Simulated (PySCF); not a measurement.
# HfO: what the fields show

```yaml
atoms:
  - { symbol: Hf, position_ang: [0.0000, 0.0000, -0.1402] }
  - { symbol: O, position_ang: [0.0000, 0.0000, 1.5778] }
```

Core potentials replace the inner electrons of Hf.

All numbers below come from PBE0/cc-pVDZ(-PP), non-relativistic Hamiltonian with scalar-relativistic core potentials where named, at a bond length of 1.718 Å (PySCF 2.14.0).

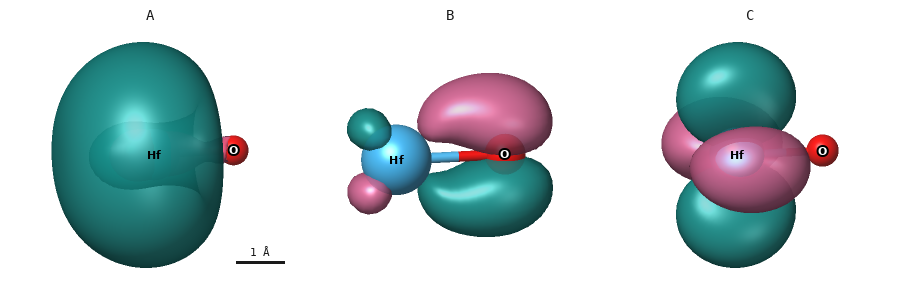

Figure 1. Three frontier orbitals, each drawn at the value that holds 80 % of its norm (teal and pink are the two phases), in no order; of a degenerate pair one member is drawn.

> Label each orbital by symmetry, say whether it is occupied, and order them by energy.

Orbital B: π, occupied, −9.49 eV; mainly on O (75 %).
Orbital A: σ, occupied, −5.83 eV; almost wholly on Hf.
Orbital C: δ, empty, −2.39 eV; almost wholly on Hf.

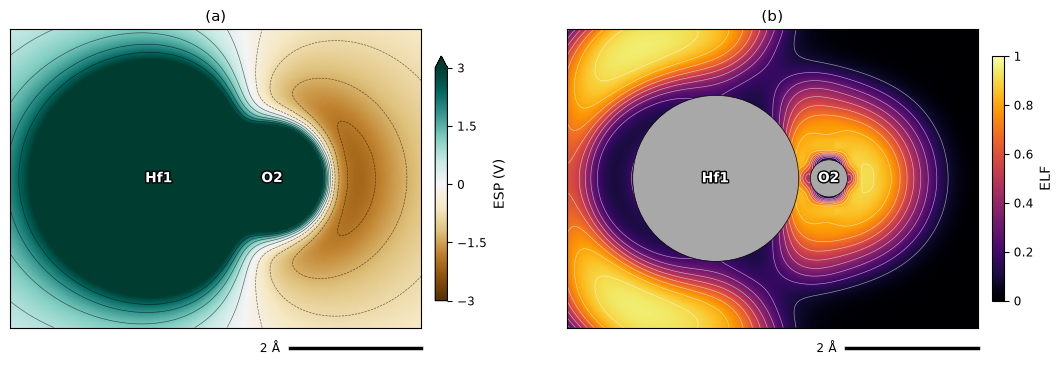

Figure 2. (a) electrostatic potential; (b) electron localisation function on a plane that holds the molecular axis. Grey discs cover the atomic cores in the ELF map.

> Interpret the plot.

The section cuts through Hf and O sites.
Hf–O (1.72 Å): the ELF peaks at about 0.80 in the valence shell of O, 0.5 Å from its nucleus, and drops to about 0.40 between the two atoms.
In this plane, outside the dense part of the molecule, the potential is most negative (−2.1 V) near O2.

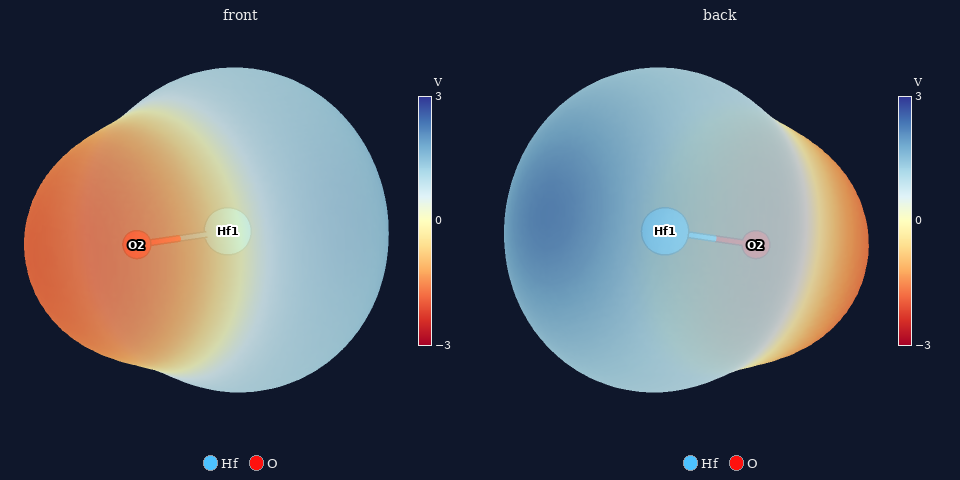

Figure 3. The molecular electrostatic potential painted on the density surface at 0.002 e/bohr³, seen from the front and from behind; red is negative and blue positive.

> Where is the surface potential most negative and most positive?

The most negative region (about −1.8 V) lies over O2, the most positive (about +2.2 V) over Hf1. O2 is a likely acceptor of a hydrogen bond.
